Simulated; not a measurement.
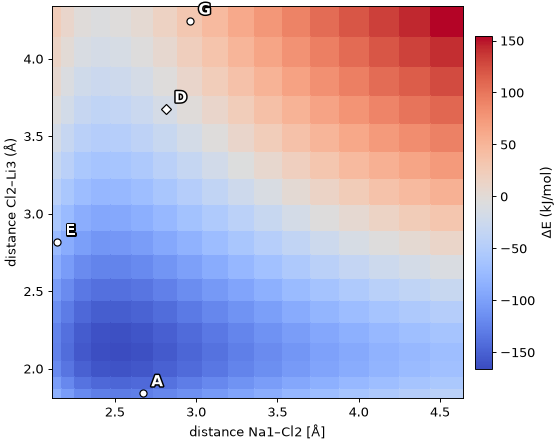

The system Na⁺ + ClLi. The first coordinate is: distance Na1–Cl2; the second: distance Cl2–Li3. Nothing is relaxed (the angle Na1–Cl2–Li3 is fixed at 180 degrees). The grid has 17 × 17 points. Points are written as (first, second). All energies are given in kJ/mol relative to Na with charge +1 far from the relaxed ClLi (each part in its own basis). The D4 coefficients can switch as the alkali atoms part, which puts small steps into the map. Theory: RKS PBE0-D4/def2-SVPD.

Drawn: one coloured cell a grid point, lettered points.

Q: Rank the lettered points by energy, lowest first.

A: A (−128 kJ/mol), E (−74 kJ/mol), D (−16 kJ/mol), G (31 kJ/mol).

Time and hardware: the run behind this (3 atoms in its input) took 7.2 min of wall time on one thread of Arm Neoverse V1. The host was shared, so the time is rough. The program was a development build.
